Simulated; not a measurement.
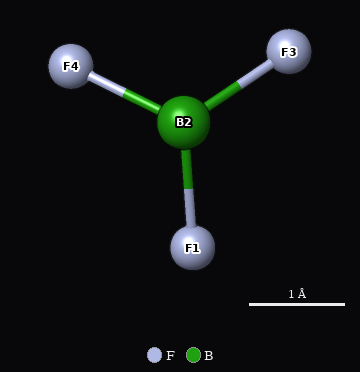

*The input geometry (ball-and-stick view, seen on its broad side; atoms are numbered from 1 in the order of the input).*

# Single-point calculation of BF3 (charge −1)

System: BF3, charge −1, multiplicity 2.
Method: CAM-B3LYP/def2-SVP, UKS.

The geometry was optimised with PBE0/def2-SVP.

## Output
```
Functional definition: CAM-B3LYP
  name "CAM-B3LYP"
  parameter alpha = 0.19
  parameter beta = 0.46
  parameter omega = 0.33/bohr
  parameter ac = 0.81
  exchange = (1 - alpha - beta)*b88_x + beta*b88_x_sr(omega) + alpha*exact_x + beta*exact_x_lr(omega)
  correlation = (1 - ac)*vwn5_c + ac*lyp_c
525 factors; integrals over basis functions are off by at most 1.2e-3 eV
127 factors; integrals over basis functions are off by at most 4.3e-6 eV
mean field evaluation 1: about -8820.8739 eV, gradient 9.3e0 eV
mean field evaluation 2: about -8821.3351 eV, gradient 4.1e0 eV
mean field evaluation 4: about -8821.4048 eV, gradient 7.4e-1 eV
mean field evaluation 8: about -8821.5008 eV, gradient 2.4e-2 eV
mean field evaluation 16: about -8821.5008 eV, gradient 8.5e-5 eV
mean field -8821.50079185 eV, -324.1841746724 hartree, gradient 8.5e-5 eV, S^2 0.750892; 0 other end points of the search recorded, 0 dependent functions left out
reference -8821.50087565 eV, -324.1841777521 hartree; 17, 16 occupied and 39, 40 virtual orbitals, 525 factors
Total energy: -8821.50087565 eV, -324.1841777521 hartree
```

This output came from the following input.

## Input file
```yaml
crystal:
  periodic: [false, false, false]
  atoms:
    - {symbol: F, position_ang: [-0.055521, -0.041948, 1.406126]}
    - {symbol: B, position_ang: [-0.003139, 0.003083, 0.001555]}
    - {symbol: F, position_ang: [-1.263411, -0.321433, -0.531609]}
    - {symbol: F, position_ang: [0.373171, 1.291298, -0.418872]}
basis:
  gaussian: {orbitals: def2-SVP}
total_charge: -1
hamiltonian: {xc: {name: CAM-B3LYP}}
magnetization: {spin_polarized: true, initial_magnetization: 1}
```

Run as:
```bash
dft run molecule.yaml --threads 1 --pin off --max-ram 3480MiB --events-out events.jsonl --progress --plain --runs-dir runs
```

## Summary

- outcome: converged
- total energy: −324.184178 hartree
- basis functions: 56
- ⟨S²⟩: 0.751
- SCF solution under orbital rotations: stable
- hardware: 1 thread of Arm Neoverse V2, 24 GiB of memory available, shared host
- wall time: 1.9 s
- peak memory: 0.12 GiB
